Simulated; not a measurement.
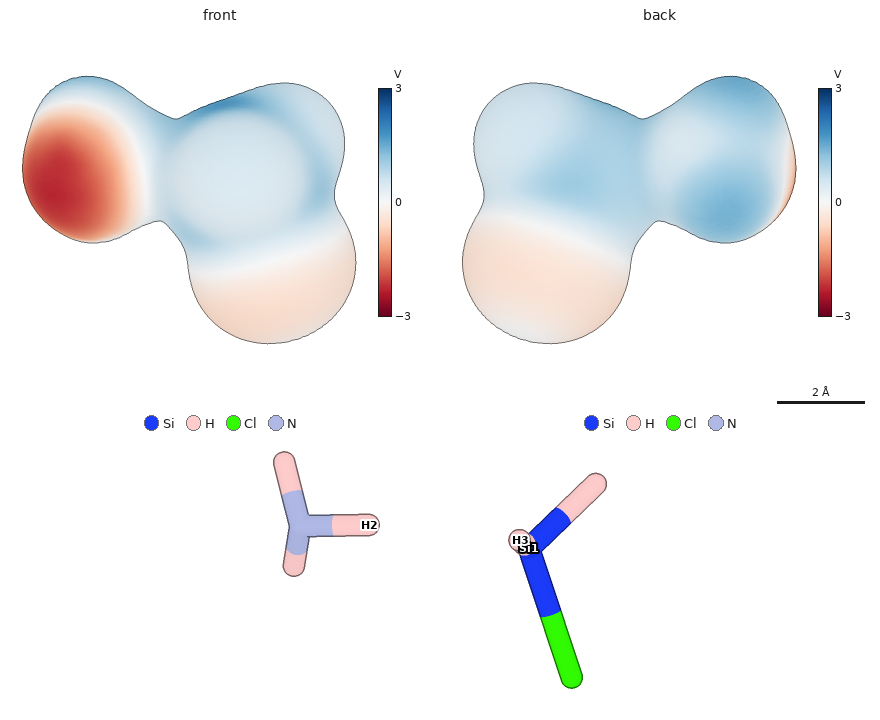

*ClH$_{2}$Si···NH$_{3}$ (doublet). The electrostatic potential painted on the density surface at 0.002 e/bohr³, seen from the front and from behind; red is negative and blue positive. The bare structure is drawn below in the same view.*

Not at a stationary point (largest force 0.8 eV/Å).

Level of theory: UKS B3LYP-D4/6-31G*.

```xyz
8

Si   -0.0098    0.0139   -0.3171
H     0.0456    0.0329    2.3453
H     1.3891   -0.0465   -0.8144
H    -0.7335    1.1945   -0.8566
Cl   -1.0195   -1.7013   -0.9203
N     0.2729   -0.1499    3.3450
H    -0.5339   -0.6551    3.7171
H     0.2751    0.7647    3.7993
```

Which sites attract a positive test charge, and which a negative one?

A positive charge is drawn to the negative regions and a negative charge to the positive ones. The most negative region (about −2.2 V) lies over N6, the most positive (about +1.6 V) over Si1. N6 is a likely acceptor of a hydrogen bond.

Cost: the B3LYP-D4/6-31G* relaxation behind this (8 atoms in its input) took 33 s of wall time on one thread of Arm Neoverse V1, with a peak memory of 0.17 GiB. The host was shared with other jobs. The program was a development build.
